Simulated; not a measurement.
Run report: CH7FOSi, nudged elastic band

The run: nudged elastic band of CH7FOSi. Method and program: RKS PBE0-D4/def2-SVP.

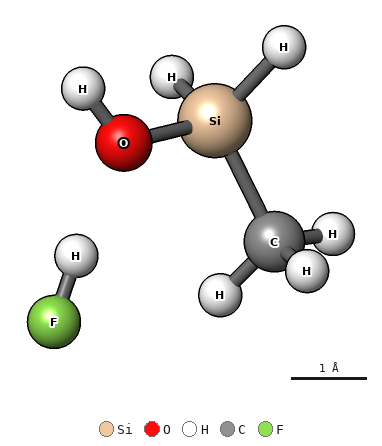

The starting structure (ball-and-stick view, seen at a tilt).

### Input
```yaml
crystal:
  periodic: [false, false, false]
  atoms:
    - {symbol: Si, position_ang: [-0.114458, -0.513013, -0.865773]}
    - {symbol: O, position_ang: [1.075592, 0.650716, -0.687114]}
    - {symbol: H, position_ang: [0.503715, -1.747603, -1.420060]}
    - {symbol: H, position_ang: [-1.130246, -0.026486, -1.837952]}
    - {symbol: C, position_ang: [-0.825955, -0.771992, 0.820923]}
    - {symbol: H, position_ang: [0.996203, 1.700039, 0.595348]}
    - {symbol: F, position_ang: [0.858569, 2.252412, 1.346368]}
    - {symbol: H, position_ang: [1.558157, 0.932756, -1.465738]}
    - {symbol: H, position_ang: [-0.067638, -1.154958, 1.507218]}
    - {symbol: H, position_ang: [-1.648277, -1.490638, 0.780889]}
    - {symbol: H, position_ang: [-1.205560, 0.168766, 1.225791]}
basis:
  gaussian: {orbitals: def2-SVP}
hamiltonian: {xc: pbe0, dispersion: d4}
neb:
  images: 5
  climbing: true
  max_iterations: 30
  initial_path: idpp
  climb: true
  final_atoms:
    - {symbol: Si, position_ang: [-0.563348, 0.056633, -1.080429]}
    - {symbol: O, position_ang: [1.342732, 1.201287, 1.528365]}
    - {symbol: H, position_ang: [-1.000910, -0.425682, -2.415159]}
    - {symbol: H, position_ang: [-1.387713, 1.222394, -0.677507]}
    - {symbol: C, position_ang: [-0.570159, -1.285398, 0.189827]}
    - {symbol: H, position_ang: [1.623841, 1.178344, 0.607985]}
    - {symbol: F, position_ang: [0.947162, 0.601707, -1.279452]}
    - {symbol: H, position_ang: [1.339452, 2.129954, 1.768761]}
    - {symbol: H, position_ang: [0.051143, -2.127985, -0.121997]}
    - {symbol: H, position_ang: [-1.589393, -1.652591, 0.340509]}
    - {symbol: H, position_ang: [-0.192707, -0.898662, 1.138998]}
```

Run as:
```bash
dft run in.yaml --threads 4 --pin off --events-out ev --progress --plain --max-ram 9574MiB
```

### What the program printed
```
Error: YAML parse error: error: line 23 column 3: unknown field `climb`, expected one of images, spring, climbing, order_check, relax_end_points, f_tol, exx_force_gate, max_iterations, max_displacement, density_extrapolation, optimiser, initial_path, freeze_fraction, magnetization_jump, magnetization_bend, levels_near_fermi, parallel_images, constraints, final_atoms
  --> <input>:23:3
   |
21 |   max_iterations: 30
22 |   initial_path: idpp
23 |   climb: true
   |   ^ unknown field `climb`, expected one of images, spring, climbing, order_check, relax_end_points, f_tol, exx_force_gate, max_iterations, max_displacement, density_extrapolation, optimiser, initial_path, freeze_fraction, magnetization_jump, magnetization_bend, levels_near_fermi, parallel_images, constraints, final_atoms
24 |   final_atoms:
25 |     - {symbol: Si, position_ang: [-0.563348, 0.056633, -1.080429]}
   |
```

### Outcome

| quantity | value |
| --- | --- |
| outcome | refused by the program |
| hardware | 4 threads of Arm Neoverse V1, 23 GiB of memory available, shared host |

### What went wrong

A setting was made wrong on purpose: misspelt key. The program refused the input: “YAML parse error: error: line 23 column 3: unknown field `climb`, expected one of images, spring, climbing, order_check, relax_end_points, f_tol, exx_force_gate, max_iterations, max_displacement, density_extrapolation, optimiser, initial_path, freeze_fraction, magnetization_jump, magnetization_bend, levels_near_fermi, …”

Time and hardware: the run behind this (11 atoms in its input) lasted 0.05 s of wall time on 4 threads of Arm Neoverse V1. The machine was shared, and the program was a development build.
